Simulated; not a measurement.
# λ, α²F and ρ(T) of ZrZnCu in the AlB2 type

How good a conductor is ZrZnCu in the AlB2 type when only phonons scatter, and how much computing does the answer need?

Calculated with an electronic-structure code; DFT PBEsol, scalar-relativistic, plane waves, PAW.

The structure was built from a prototype and need not be the compound's stable phase.

## Step 1: Set-up

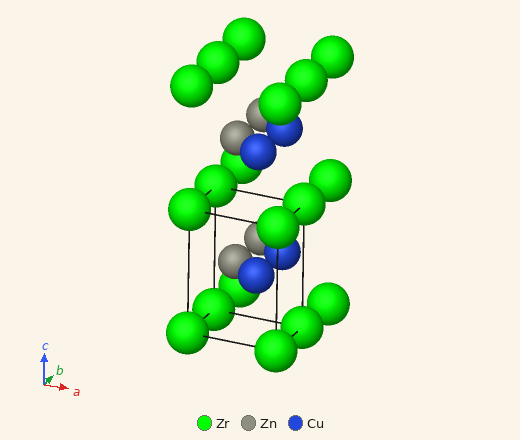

The cell as given, slightly off an axis (zirconium green, zinc grey, copper blue). 1×2×2 cells are drawn. Some periodic images of atoms are drawn too.

## Step 2: Relaxing cell and atoms

Lattice constant and positions set the bands and the force constants, so the cell is relaxed first.

Contents of input.yaml:

```yaml
crystal:
  lattice:
    - [3.80597, 0.0, 0.0]
    - [-1.90299, 3.29607, 0.0]
    - [0.0, 0.0, 3.99627]
  atoms:
    - { symbol: Zr, position: [0.0, 0.0, 0.0] }
    - { symbol: Zn, position: [0.33333333, 0.66666667, 0.5] }
    - { symbol: Cu, position: [0.66666667, 0.33333333, 0.5] }
kpoints:
  mp_grid: { grid: [9, 9, 8] }
hamiltonian:
  xc: pbesol
scf:
  occupations: { method: gaussian, width: 0.1 }
output:
  forces: true
  stress: true
  eigenvalues: true
relax:
  adjacent_minimum: "off"
  f_tol: 0.005
  max_steps: 80
  cell: { stress_tol: 0.05 }
```

Started as:

```sh
$ dft run input.yaml --threads 4 --pin off --max-ram 10240MiB --backend cpu --events-out ev --progress --plain --runs-dir out
```

Numbers of over 12 decimals in the logs are rounded to 6 here.

The program printed:

```text
Engine: dft, aarch64-unknown-linux-gnu
Pseudopotentials: kind: paw
Pseudopotential: Zr, paw, valence charge 12, recommended cutoff 420 eV (normal), Zr.paw
Pseudopotential: Zn, paw, valence charge 12, recommended cutoff 420 eV (normal), Zn.paw
Pseudopotential: Cu, paw, valence charge 19, recommended cutoff 420 eV (normal), Cu.paw
Functional definition: PBEsol
  exchange = pbesol_x
  correlation = pbesol_c
Crystal: 3 atoms, lattice volume = 50.132 Å³
Basis set: ecut = 420 eV, 985 PW (Γ), exchange–correlation on 54×54×54 points (8 copies of the dense FFT grid, shifted against one another)
Bands: 26, of which v1, the nominal top of the filled ones, is band 22 counted from 1 (21 counted from 0)
Symmetry: 12 space group operations
Space group: P-6m2 (ITA 187), of the structure as read, at distance tolerance 3.7e-5 Å
k-points: 60 of 648 (time reversal used)
Non-local potential: Zr, projectors of the file, l = 0: 3, l = 1: 2, l = 2: 2, l = 3: 2
Non-local potential: Zn, projectors of the file, l = 0: 2, l = 1: 2, l = 2: 3, l = 3: 1
Non-local potential: Cu, projectors of the file, l = 0: 3, l = 1: 2, l = 2: 3, l = 3: 1
PAW form: soft (Blöchl's): semilocal exchange-correlation on the pseudo side does not see the compensation charge
PAW frozen core: Zr, regenerated for the run's functional, and the local potential with it (the file was generated under x = pbe(κ = 0.804, μ = 0.219515), c = pbe(β = 0.066725))
PAW frozen core: Zn, regenerated for the run's functional, and the local potential with it (the file was generated under x = pbe(κ = 0.804, μ = 0.219515), c = pbe(β = 0.066725))
PAW frozen core: Cu, regenerated for the run's functional, and the local potential with it (the file was generated under x = pbe(κ = 0.804, μ = 0.219515), c = pbe(β = 0.066725))
PAW one-centre angular grid: Zr, 590 points (default); XC on 64 Gauss nodes
PAW one-centre angular grid: Zn, 590 points (default); XC on 64 Gauss nodes
PAW one-centre angular grid: Cu, 590 points (default); XC on 64 Gauss nodes
Initial density: superposition of atomic densities (neutral atoms: chi_scale 0, normalization atom), corrected by the library's trained network
Initial wavefunctions: pseudopotential atomic-orbital guess
Functional: x = pbesol(κ = 0.804, μ = 0.123457), c = pbesol(β = 0.046)
SCF iter   1: F=—  HF=-13998.095073 eV  |F-HF|=—  |Δ(HF+E_count)|=         —  Δρ=1.25e-2  dr2=5.24e-2  ethr=1.77e-3  ⟨swp⟩=5.1  Hψ=5924  notcnv=0
preconditioner: auto → Kerker (q_TF=auto, 2.659 Å⁻¹)  [metal: Δε(μ)=0.021 eV  Ē_g=11.053 eV  σ=0.100 eV  W_gap=0.12  n_scr=20 (ndim 8)  ℏωp=30.1 eV  f_vac=0.000  D(μ)=3.93/eV (n_scr^D=52)]
SCF iter   2: F=—  HF=-13998.087531 eV  |F-HF|=—  |Δ(HF+E_count)|=   7.54e-3  Δρ=1.82e-3  dr2=1.53e-3  ethr=1.22e-4  ⟨swp⟩=2.0  Hψ=2659  notcnv=0  defer=12
SCF iter   3: F=—  HF=-13998.086830 eV  |F-HF|=—  |Δ(HF+E_count)|=   7.01e-4  Δρ=1.63e-3  dr2=1.42e-3  ethr=3.55e-6  ⟨swp⟩=2.4  Hψ=2698  notcnv=0  defer=12
SCF iter   4: F=—  HF=-13998.086513 eV  |F-HF|=—  |Δ(HF+E_count)|=   3.17e-4  Δρ=3.20e-4  dr2=4.90e-5  ethr=3.29e-6  ⟨swp⟩=2.0  Hψ=2016  notcnv=0  defer=12
SCF iter   5: F=—  HF=-13998.086545 eV  |F-HF|=—  |Δ(HF+E_count)|=   3.15e-5  Δρ=3.95e-4  dr2=4.38e-5  ethr=1.14e-7  ⟨swp⟩=2.0  Hψ=2369  notcnv=0  defer=12
SCF iter   6: F=—  HF=-13998.086519 eV  |F-HF|=—  |Δ(HF+E_count)|=   2.51e-5  Δρ=4.67e-5  dr2=8.43e-7  ethr=1.02e-7  ⟨swp⟩=2.0  Hψ=2236  notcnv=0  defer=12
SCF iter   7: F=-13998.086520 eV  HF=-13998.086520 eV  |F-HF|=4.42e-8  |Δ(HF+E_count)|=   7.28e-7  Δρ=1.12e-5  dr2=7.84e-8  ethr=2.33e-10  ⟨swp⟩=5.9  Hψ=6837  notcnv=0
SCF 1 converged in 7 iterations: F = -13998.086520 eV  dr2 = 7.84e-8
  greatest PAW one-centre occupation: 1.000 electrons in one spin orbital (limit 2), on the Cu atom at site 2 (counted from 0), in its partial waves of l = 0
relax step   1: F+E_penalty+E_count = -13998.08652005 eV  Δ(F+E_penalty+E_count) = +0.000e0 eV  max|allowed force component| = 1.681e-16 eV/Å  Δτ_max = 0.0000 Å  P = +2.804 GPa  Ω = 50.132 Å³  (7 SCF iters, dr2 threshold 1.00e-7 eV, accepted)
Crystal: 3 atoms, lattice volume = 49.293 Å³
Basis set: ecut = 420 eV, 949 PW (Γ), exchange–correlation on 54×54×54 points (8 copies of the dense FFT grid, shifted against one another)
Initial density: handed on by an earlier stage of this run
Initial wavefunctions: those handed on with the density
iter 1 solved again at ethr=1.18e-4 eV; its pass at ethr=3.10e-3 eV (dr2=5.08e-2 eV) is discarded
SCF iter   1: F=—  HF=-13998.327817 eV  |F-HF|=—  |Δ(HF+E_count)|=         —  Δρ=1.04e-2  dr2=5.11e-2  ethr=1.18e-4  ⟨swp⟩=1.7  Hψ=9699  notcnv=0
preconditioner: auto → Kerker (q_TF=auto, 2.667 Å⁻¹)  [metal: Δε(μ)=0.006 eV  Ē_g=11.083 eV  σ=0.100 eV  W_gap=0.03  n_scr=20 (ndim 8)  ℏωp=30.4 eV  f_vac=0.000  D(μ)=4.53/eV (n_scr^D=58)]
SCF iter   2: F=—  HF=-13998.320267 eV  |F-HF|=—  |Δ(HF+E_count)|=   7.55e-3  Δρ=3.81e-3  dr2=1.01e-2  ethr=1.18e-4  ⟨swp⟩=2.1  Hψ=2150  notcnv=0
SCF iter   3: F=—  HF=-13998.317695 eV  |F-HF|=—  |Δ(HF+E_count)|=   2.57e-3  Δρ=2.60e-3  dr2=3.93e-3  ethr=2.34e-5  ⟨swp⟩=2.0  Hψ=2547  notcnv=0
SCF iter   4: F=—  HF=-13998.316847 eV  |F-HF|=—  |Δ(HF+E_count)|=   8.47e-4  Δρ=6.29e-4  dr2=1.42e-4  ethr=9.13e-6  ⟨swp⟩=2.0  Hψ=2354  notcnv=0
SCF iter   5: F=—  HF=-13998.316853 eV  |F-HF|=—  |Δ(HF+E_count)|=   5.48e-6  Δρ=4.83e-4  dr2=7.40e-5  ethr=3.29e-7  ⟨swp⟩=2.0  Hψ=2662  notcnv=0
SCF iter   6: F=—  HF=-13998.316829 eV  |F-HF|=—  |Δ(HF+E_count)|=   2.34e-5  Δρ=8.41e-5  dr2=3.09e-6  ethr=1.72e-7  ⟨swp⟩=2.2  Hψ=2415  notcnv=0
SCF iter   7: F=-13998.316830 eV  HF=-13998.316830 eV  |F-HF|=1.04e-9  |Δ(HF+E_count)|=   1.14e-6  Δρ=3.14e-5  dr2=2.69e-7  ethr=6.98e-10  ⟨swp⟩=5.5  Hψ=9414  notcnv=0
SCF 2 converged in 7 iterations: F = -13998.316830 eV  dr2 = 2.69e-7
relax step   2: F+E_penalty+E_count = -13998.31683049 eV  Δ(F+E_penalty+E_count) = -2.303e-1 eV  max|allowed force component| = 5.301e-17 eV/Å  Δτ_max = 0.0000 Å  P = +2.847 GPa  Ω = 49.293 Å³  energy of the carried Pulay correction = +2.787e-4 eV  (7 SCF iters, dr2 threshold 3.00e-7 eV, accepted)
Crystal: 3 atoms, lattice volume = 49.881 Å³
Basis set: ecut = 420 eV, 961 PW (Γ), exchange–correlation on 54×54×54 points (8 copies of the dense FFT grid, shifted against one another)
iter 1 solved again at ethr=9.09e-5 eV; its pass at ethr=3.10e-3 eV (dr2=3.91e-2 eV) is discarded
SCF iter   1: F=—  HF=-13998.604851 eV  |F-HF|=—  |Δ(HF+E_count)|=         —  Δρ=7.48e-3  dr2=3.97e-2  ethr=9.09e-5  ⟨swp⟩=1.9  Hψ=11294  notcnv=0
[...]
relax step   7: F+E_penalty+E_count = -13999.02212442 eV  Δ(F+E_penalty+E_count) = -1.670e-2 eV  max|allowed force component| = 1.758e-16 eV/Å  Δτ_max = 0.0000 Å  P = +0.192 GPa  Ω = 46.479 Å³  energy of the carried Pulay correction = +1.199e-3 eV  (6 SCF iters, dr2 threshold 3.00e-7 eV, accepted)
relax step   8: F+E_penalty+E_count = -13999.00732093 eV  Δ(F+E_penalty+E_count) = +1.480e-2 eV  max|allowed force component| = 4.549e-17 eV/Å  Δτ_max = 0.0000 Å  P = +0.778 GPa  Ω = 45.383 Å³  energy of the carried Pulay correction = +1.610e-3 eV  (7 SCF iters, dr2 threshold 3.00e-7 eV, rejected (line search))
relax step   9: F+E_penalty+E_count = -13999.02894483 eV  Δ(F+E_penalty+E_count) = -6.820e-3 eV  max|allowed force component| = 5.127e-17 eV/Å  Δτ_max = 0.0000 Å  P = -0.129 GPa  Ω = 46.315 Å³  energy of the carried Pulay correction = +1.252e-3 eV  (10 SCF iters, accepted)
relax step  10: F+E_penalty+E_count = -13999.02918360 eV  Δ(F+E_penalty+E_count) = -2.388e-4 eV  max|allowed force component| = 1.330e-16 eV/Å  Δτ_max = 0.0000 Å  P = +0.084 GPa  Ω = 46.179 Å³  energy of the carried Pulay correction = +1.306e-3 eV  (6 SCF iters, dr2 threshold 2.99e-7 eV, accepted)
relax step  11: F+E_penalty+E_count = -13999.02918354 eV  Δ(F+E_penalty+E_count) = +6.217e-8 eV  max|allowed force component| = 1.369e-16 eV/Å  Δτ_max = 0.0000 Å  P = +0.002 GPa  Ω = 46.219 Å³  energy of the carried Pulay correction = +1.290e-3 eV  (6 SCF iters, dr2 threshold 3.41e-8 eV, accepted)
relax step  12: F+E_penalty+E_count = -13999.05012608 eV  Δ(F+E_penalty+E_count) = -2.094e-2 eV  max|allowed force component| = 1.187e-16 eV/Å  Δτ_max = 0.0000 Å  P = +0.824 GPa  Ω = 46.219 Å³  stress off target by 1.25e0 GPa  SCF on the basis re-selected at this cell (its energy is not comparable with the rows above)  (7 SCF iters)
relax step  13: F+E_penalty+E_count = -13999.05250311 eV  Δ(F+E_penalty+E_count) = -2.377e-3 eV  max|allowed force component| = 2.082e-17 eV/Å  Δτ_max = 0.0000 Å  P = +0.239 GPa  Ω = 46.330 Å³  energy of the carried Pulay correction = -5.476e-5 eV  (6 SCF iters, dr2 threshold 3.00e-7 eV, accepted)
relax step  14: F+E_penalty+E_count = -13999.05290815 eV  Δ(F+E_penalty+E_count) = -4.050e-4 eV  max|allowed force component| = 9.098e-17 eV/Å  Δτ_max = 0.0000 Å  P = +0.005 GPa  Ω = 46.352 Å³  energy of the carried Pulay correction = -6.995e-5 eV  (6 SCF iters, dr2 threshold 3.00e-7 eV, accepted)
iter 1 solved again at ethr=5.65e-8 eV; its pass at ethr=3.10e-3 eV (dr2=2.43e-5 eV) is discarded
SCF iter   1: F=—  HF=-13999.052971 eV  |F-HF|=—  |Δ(HF+E_count)|=         —  Δρ=2.89e-4  dr2=8.20e-7  ethr=5.65e-8  ⟨swp⟩=3.0  Hψ=10129  notcnv=0
preconditioner: auto → none  [metal: Δε(μ)=0.039 eV  Ē_g=11.372 eV  σ=0.100 eV  W_gap=0.21  n_scr=8 (ndim 8)  ℏωp=31.3 eV  f_vac=0.000  D(μ)=2.31/eV (n_scr^D=26)]
SCF iter   2: F=—  HF=-13999.052969 eV  |F-HF|=—  |Δ(HF+E_count)|=   1.81e-6  Δρ=1.45e-4  dr2=2.04e-7  ethr=1.91e-9  ⟨swp⟩=1.0  Hψ=1561  notcnv=0
SCF iter   3: F=—  HF=-13999.052969 eV  |F-HF|=—  |Δ(HF+E_count)|=   3.83e-7  Δρ=9.54e-7  dr2=4.56e-10  ethr=4.75e-10  ⟨swp⟩=1.0  Hψ=1560  notcnv=0
iter 4 did not close the SCF: its close was put off for the readings that it lacked (scf_convergence_deferred on its scf_iter line)
SCF iter   4: F=-13999.052969 eV  HF=-13999.052969 eV  |F-HF|=2.36e-11  |Δ(HF+E_count)|=  1.60e-10  Δρ=3.67e-7  dr2=2.56e-11  ethr=1.06e-12  ⟨swp⟩=2.0  Hψ=2838  notcnv=0
iter 5 did not close the SCF: its close was put off for the readings that it lacked (scf_convergence_deferred on its scf_iter line)
SCF iter   5: F=-13999.052969 eV  HF=-13999.052969 eV  |F-HF|=9.09e-12  |Δ(HF+E_count)|=    0.00e0  Δρ=1.21e-7  dr2=3.99e-12  ethr=1.00e-12  ⟨swp⟩=1.0  Hψ=1560  notcnv=0
iter 6 did not close the SCF: its close was put off for the readings that it lacked (scf_convergence_deferred on its scf_iter line)
SCF iter   6: F=-13999.052969 eV  HF=-13999.052969 eV  |F-HF|=1.82e-12  |Δ(HF+E_count)|=  1.82e-12  Δρ=2.74e-8  dr2=2.21e-13  ethr=1.00e-12  ⟨swp⟩=1.0  Hψ=1560  notcnv=0
iter 7 did not close the SCF: its close was put off for the readings that it lacked (scf_convergence_deferred on its scf_iter line)
SCF iter   7: F=-13999.052969 eV  HF=-13999.052969 eV  |F-HF|=1.82e-12  |Δ(HF+E_count)|=  1.82e-12  Δρ=1.35e-8  dr2=4.19e-14  ethr=1.00e-12  ⟨swp⟩=1.0  Hψ=1560  notcnv=0
SCF iter   8: F=-13999.052969 eV  HF=-13999.052969 eV  |F-HF|=0.00e0  |Δ(HF+E_count)|=  3.64e-12  Δρ=3.86e-9  dr2=5.39e-15  ethr=1.00e-12  ⟨swp⟩=2.9  Hψ=4975  notcnv=0
SCF 15 converged in 8 iterations: F = -13999.052969 eV  dr2 = 5.39e-15
relax step  15: F+E_penalty+E_count = -13999.05296942 eV  Δ(F+E_penalty+E_count) = -6.126e-5 eV  max|allowed force component| = 8.442e-17 eV/Å  Δτ_max = 0.0000 Å  P = +0.005 GPa  Ω = 46.352 Å³  stress off target by 4.58e-2 GPa  SCF on the basis re-selected at this cell (its energy is not comparable with the rows above)  (8 SCF iters)
basis re-selected at this cell: Δ(F+E_penalty+E_count) = -6.126e-5 eV, ΔP = -0.001 GPa vs the last step (what re-selecting the basis moved, of the pressure what is left beyond the Pulay correction that the steps carried, after the strain that the cell walked since its last selection, with what the two solves' SCF thresholds leave and, on support functions, any second-order correction that the steps lacked; it is no m [...]
SCF converged after 8 iterations
Free energy (F): -13999.052969 eV
Harris-Foulkes:  -13999.052969 eV  (|F-HF|=0.00e0)
Internal energy: -13999.041416 eV  (E = F + TS)
E sigma→0 (E₀):  -13999.047192 eV
Entropy (-TS):   -0.011554 eV (-3.851 meV/atom)
Fermi energy:    14.817818 eV
--- Per-component energies (eV) ---
  E_band       = -391.063725
  E_kinetic    = 767.362277
  E_local      = -6821.487622  (includes V_loc(G=0)·N_el)
  E_nonlocal   = 1077.441544
  E_hartree    = 2928.962734
  E_xc         = -388.549828
  E_vxc        = -362.609715  (∫ρ·V_xc dr)
  E_paw        = -6307.322037  (= ΣΔE_a)
  E_vpaw       = -909.695598  (= ΣTr[D̂ρ^β])
  E_aug_tail   = -0.000080  (compensation charges beyond the density's cutoff)
  E_ewald      = -5256.617682
  E_core_change = 1.169278  (= ΣΔE_core)
  E_smearing   = -0.011554  (= −TS)
  E_closure    = 0.000000  (closes the sum)
  Σ components = -13999.052969   (vs F -13999.052969, Δ=0.00e0)
--- Forces (eV/Å), atoms counted from 1 ---
  atom   1  Zr    -0.00000000    -0.00000000     0.00000000
  atom   2  Zn     0.00000000    -0.00000000     0.00000000
  atom   3  Cu     0.00000000     0.00000000    -0.00000000
  max |Σ_I F_I| component: 7.98e-17 eV/Å
--- Stress (GPa, compression-positive) ---
        0.030076      -0.000000       0.000000
       -0.000000       0.030076       0.000000
        0.000000       0.000000      -0.045793
  P = ⅓ Tr σ = 0.0048 GPa (0.048 kbar)
--- Band table (eV; the first three rows and the last of 60) ---
  k-point 0: bands = [... 18 lower, 12.0216, 13.2537, 13.2537, 13.7491, 17.6240, 19.0817, 19.0817, 19.9883]
  k-point 1: bands = [... 18 lower, 11.8690, 13.6583, 13.6583, 14.3298, 17.5732, 17.5732, 17.7902, 21.6171]
  k-point 2: bands = [... 18 lower, 11.6132, 14.6344, 14.6344, 15.3905, 16.0997, 16.0997, 18.3169, 19.7822]
  k-point 59: bands = [... 18 lower, 11.8396, 13.1330, 13.9017, 14.4489, 15.9142, 18.1370, 19.1329, 19.2960]
--- Relaxed structure (13 steps of the walk, 12 accepted, 2 SCFs on fresh bases) ---
  F+E_penalty+E_count = -13999.05296942 eV   max|allowed force component| = 8.442e-17 eV/Å   (the final SCF, on the basis selected at the relaxed cell)
  cell:  # Å, volume = 46.3524 Å³
    - [4.339252, 3.29123345496848e-6, 1.0463469741359921e-17]
    - [-2.169629, 3.757901, -5.23174174374025e-18]
    - [1.0986641862454223e-17, 0, 2.842573]
  atoms:
    - { symbol: Zr, position: [0, 0, 0] }
    - { symbol: Zn, position: [0.333333, 0.666667, 0.5] }
    - { symbol: Cu, position: [0.666667, 0.333333, 0.5] }
```

It took 43 s on 4 threads of Arm Neoverse V1, shared host; peak memory 0.47 GiB; 2.7 min of CPU time.

The steps of the relaxation:

```tsv
step	energy less that of the first step (eV)	largest force component (eV/Å)	pressure (GPa)	volume (Å³)
1	0.0000	0.0000	2.80	50.13
2	-0.2303	0.0000	2.85	49.29
3	-0.5067	0.0000	-1.18	49.88
4	-0.6729	0.0000	2.04	48.01
5	-0.8401	0.0000	0.02	47.82
6	-0.9189	0.0000	0.95	46.59
7	-0.9356	0.0000	0.19	46.48
8	-0.9208	0.0000	0.78	45.38
9	-0.9424	0.0000	-0.13	46.32
10	-0.9427	0.0000	0.08	46.18
11	-0.9427	0.0000	0.00	46.22
12*	-0.9636	0.0000	0.82	46.22
13	-0.9660	0.0000	0.24	46.33
14	-0.9664	0.0000	0.01	46.35
15*	-0.9664	0.0000	0.00	46.35
```

Relaxation steps marked * repeat the geometry before them on a plane-wave basis chosen anew for their cell, so energy and pressure can jump there. Relaxation step 8 was tried and not accepted.

The run keeps the 12 symmetry operations that it works with, so distortions that break them were not tested.

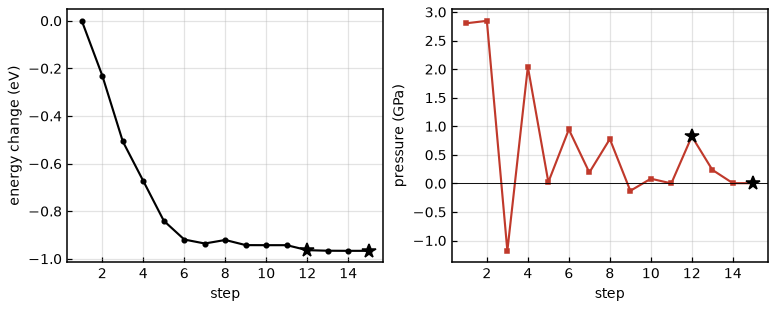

Energy and pressure along the relaxation. Stars mark steps on a basis chosen anew.

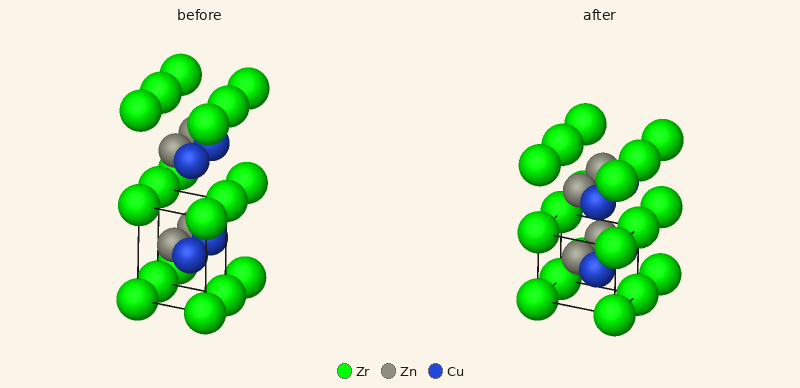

The structure before and after the relaxation, drawn at the same scale.

```tsv
cell as run	before	after	change
a (Å)	3.806	4.339	+14.0 %
b (Å)	3.806	4.339	+14.0 %
c (Å)	3.996	2.843	-28.9 %
volume (Å³/atom)	16.71	15.45	-7.5 %
```

The relaxed structure:

```xyz
3
Lattice="4.3393 0.0000 0.0000 -2.1696 3.7579 0.0000 0.0000 0.0000 2.8426" Properties=species:S:1:pos:R:3 pbc="T T T"
Zr    0.0000    0.0000    0.0000
Zn    0.0000    2.5053    1.4213
Cu    2.1696    1.2526    1.4213
```

Numbers from this step:

| Quantity | Value |
| --- | --- |
| pressure | 0.004787 GPa |
| volume per atom | 15.45 Å³ |
| metallic on mesh | yes |
| gap on the k-mesh | 0 eV |

The largest force is now zero by symmetry and the largest stress component 0.046 GPa.

## Step 3: Relaxing tightly for phonons

No force is left; the cell is relaxed once more with another smearing and tight thresholds.

Contents of input.yaml:

```yaml
crystal:
  lattice:
    - [4.3392521731, 3.2912e-06, 0.0]
    - [-2.1696289368, 3.7579009697, 0.0]
    - [0.0, 0.0, 2.8425725504]
  atoms:
    - { symbol: Zr, position: [0.0, 0.0, 0.0] }
    - { symbol: Zn, position: [0.3333333333, 0.6666666667, 0.5] }
    - { symbol: Cu, position: [0.6666666667, 0.3333333333, 0.5] }
kpoints:
  mp_grid: { grid: [9, 9, 10] }
hamiltonian:
  xc: pbesol
scf:
  occupations: { method: methfessel_paxton, width: 0.2 }
output:
  forces: true
  stress: true
  eigenvalues: true
relax:
  adjacent_minimum: "off"
  f_tol: 0.001
  max_steps: 60
  cell: { stress_tol: 0.01 }
```

The program printed:

```text
[the first part of the log is left out]
  E_paw        = -6307.217811  (= ΣΔE_a)
  E_vpaw       = -909.500581  (= ΣTr[D̂ρ^β])
  E_aug_tail   = -0.000127  (compensation charges beyond the density's cutoff)
  E_ewald      = -5266.985601
  E_core_change = 1.169278  (= ΣΔE_core)
  E_smearing   = -0.000195  (= −TS)
  E_closure    = -0.000000  (closes the sum)
  Σ components = -13999.051066   (vs F -13999.051066, Δ=0.00e0)
[...]
--- Stress (GPa, compression-positive) ---
       -0.001781       0.000000       0.000000
        0.000000      -0.001781       0.000000
        0.000000       0.000000      -0.008362
  P = ⅓ Tr σ = -0.0040 GPa (-0.040 kbar)
--- Band table (eV; the first three rows and the last of 72) ---
[...]
--- Relaxed structure (4 steps of the walk, 4 accepted, 1 SCFs on fresh bases) ---
[...]
cell:  # Å, volume = 46.1158 Å³
    - [4.350150, 3.299458327686489e-6, 0.0]
    - [-2.175078, 3.767339, 0.0]
    - [0.0, 0.0, 2.813914]
  atoms:
    - { symbol: Zr, position: [0, 0, 0.0] }
    - { symbol: Zn, position: [0.333333, 0.666667, 0.5] }
    - { symbol: Cu, position: [0.666667, 0.333333, 0.5] }
```

The job ended after 13 s (4 threads; peak memory 0.48 GiB).

The steps of the relaxation:

```tsv
step	energy less that of the first step (eV)	largest force component (eV/Å)	pressure (GPa)	volume (Å³)
1	0.0000	0.0000	-0.36	46.35
2	-0.0013	0.0000	0.24	46.07
3	-0.0017	0.0000	0.05	46.09
4	-0.0017	0.0000	0.00	46.12
5	-0.0016	0.0000	0.00	46.12
```

The log counts 1 steps on a newly chosen plane-wave basis, not all of them marked here; energy and pressure can jump at such steps.

```tsv
conventional cell, symmetrised	before	after	change
a (Å)	4.339	4.350	+0.3 %
b (Å)	4.339	4.350	+0.3 %
c (Å)	2.843	2.814	-1.0 %
volume (Å³/atom)	15.45	15.37	-0.5 %
```

The relaxed structure:

```xyz
3
Lattice="4.3502 0.0000 0.0000 -2.1751 3.7673 0.0000 0.0000 0.0000 2.8139" Properties=species:S:1:pos:R:3 pbc="T T T"
Zr    0.0000    0.0000    0.0000
Zn    0.0000    2.5116    1.4070
Cu    2.1751    1.2558    1.4070
```

Numbers from this step:

```
pressure        : -0.003975 GPa
volume per atom : 15.37 Å³
```

The largest force is now zero by symmetry and the largest stress component 0.0084 GPa, small enough for phonons.

(Continued in part 2 of 3.)

[Logs are printed without paths, hosts, clocks, repeated set-up lines and the standing remarks that a program may print on its own settings, such as how far it seeks lower states.]

[Hosts, paths, dates, database ids (printed as entryN), source tags and the programs' standing remarks are cut or masked in the printed files.]
